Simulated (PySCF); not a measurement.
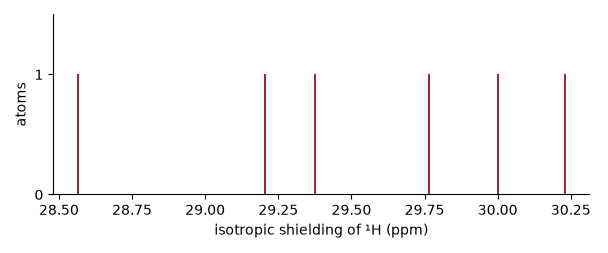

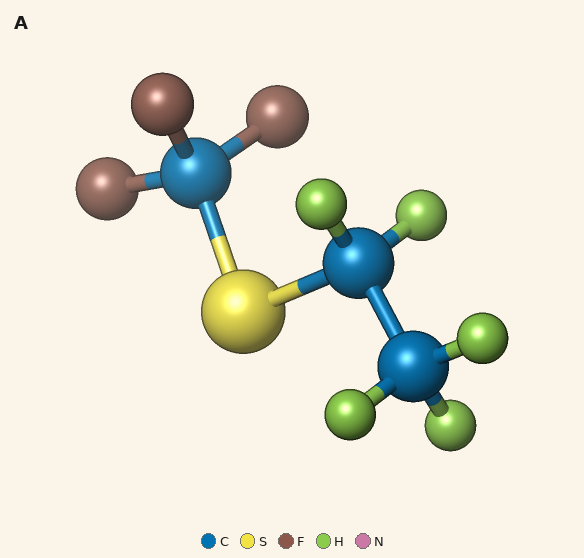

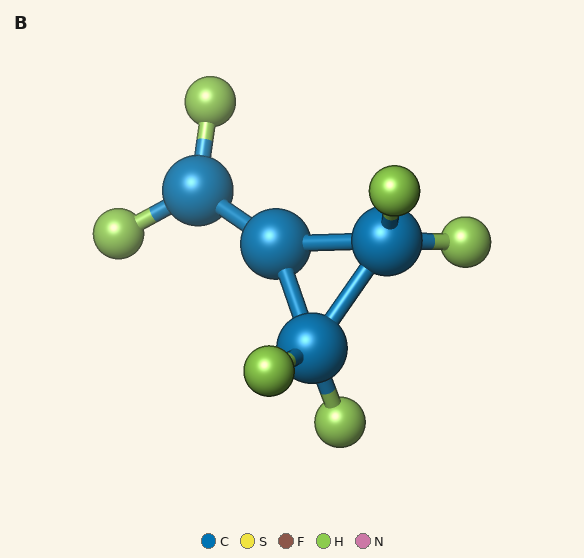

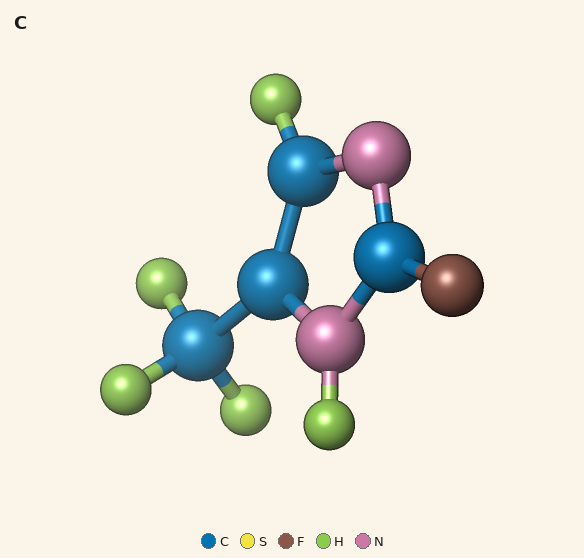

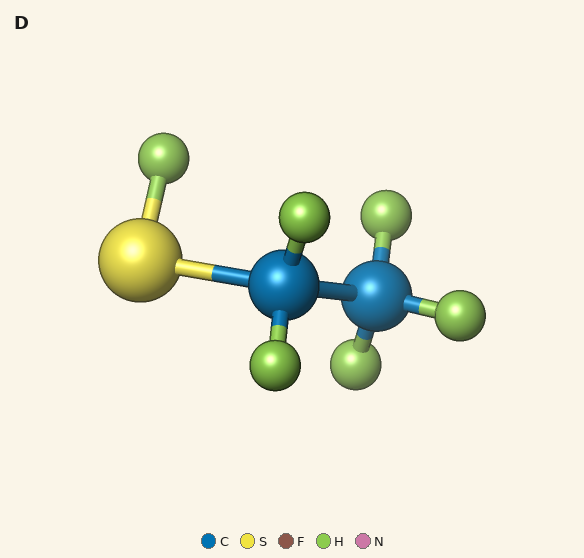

The sticks are computed shieldings of one of the molecules, for one fixed geometry (PBE0-D3(BJ)/def2-SVP) with near-equal lines merged to their mean. Low shielding means a high chemical shift. Method: GIAO PBE0/pcSseg-1 NMR shielding, non-relativistic, IEF-PCM chloroform (PySCF 2.14.0).

> Match the spectrum to a structure.

D, `CCS`. Its 6 H atoms give lines at 28.56, 29.20, 29.38, 29.77, 30.00, 30.23 ppm.

Timing: 4 timed runs behind this (PBE0/pcSseg-1 NMR shielding; inputs of 9 to 12 atoms) took 14 to 36 s of wall time each, on one thread (processor not recorded).
